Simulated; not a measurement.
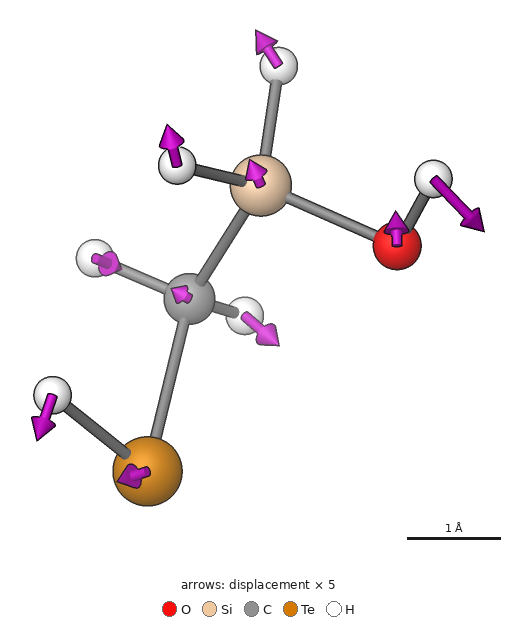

A relaxation of CH$_{6}$OSiTe (coarse preliminary run). The starting structure is drawn; purple arrows show the displacements, 5 times their true length. The two geometries are superimposed by the best rigid fit.

A ball-and-stick model, seen from a free direction.

The start comes from a force field.

All numbers below come from RKS PBE-D4/def2-SVP.

Input file:
```yaml
crystal:
  periodic: [false, false, false]
  atoms:
    - {symbol: O, position_ang: [-1.664800, 0.192900, -0.985800]}
    - {symbol: Si, position_ang: [-0.509700, 0.691900, 0.132400]}
    - {symbol: C, position_ang: [0.362900, -0.824300, 0.721200]}
    - {symbol: Te, position_ang: [1.440700, -1.780300, -0.917200]}
    - {symbol: H, position_ang: [-2.121400, 1.085700, -1.300400]}
    - {symbol: H, position_ang: [-1.137100, 1.385500, 1.275900]}
    - {symbol: H, position_ang: [0.476800, 1.612000, -0.504300]}
    - {symbol: H, position_ang: [-0.291800, -1.508400, 1.191100]}
    - {symbol: H, position_ang: [1.158800, -0.513500, 1.530200]}
    - {symbol: H, position_ang: [2.368700, -0.392700, -1.140200]}
basis:
  gaussian: {orbitals: def2-SVP}
hamiltonian: {xc: pbe, dispersion: d4}
relax: {f_tol: 0.03, max_steps: 200}
```

Run as
```bash
dft run in.yaml --threads 4 --pin off --events-out ev --progress --plain --max-ram 10444MiB
```

Q: Atoms of which element are displaced furthest, and by how much?

A: Hydrogen: up to 0.17 Å, against 0.09 Å for tellurium.

Q: What did the optimiser do to the structure, and how much energy did it gain?

A: H5 moves most after the best rigid fit: 0.17 Å. Largest moves by element: H 0.17 Å, Te 0.09 Å, O 0.08 Å, Si 0.07 Å, C 0.05 Å. Near-neighbour distances that change, for instance: O1–H5 1.051 → 0.971 Å, C3–H9 1.177 → 1.107 Å, C3–H8 1.057 → 1.109 Å, Si2–H6 1.477 → 1.513 Å. Bond angles that change, for instance: Si2–O1–H5 104.2° → 115.7°, Te4–C3–H8 110.9° → 104.4°, Si2–C3–H9 108.8° → 112.2°. Over 5 accepted moves (6 points after the start) the energy falls by 7.46 kcal/mol. The largest force component goes from 2.7 to 0.029 eV/Å. The line search rejected the trial step at point 2 of the run, counted from 0. The run took 8 s on 4 threads of Arm Neoverse V2, with other jobs on the host.
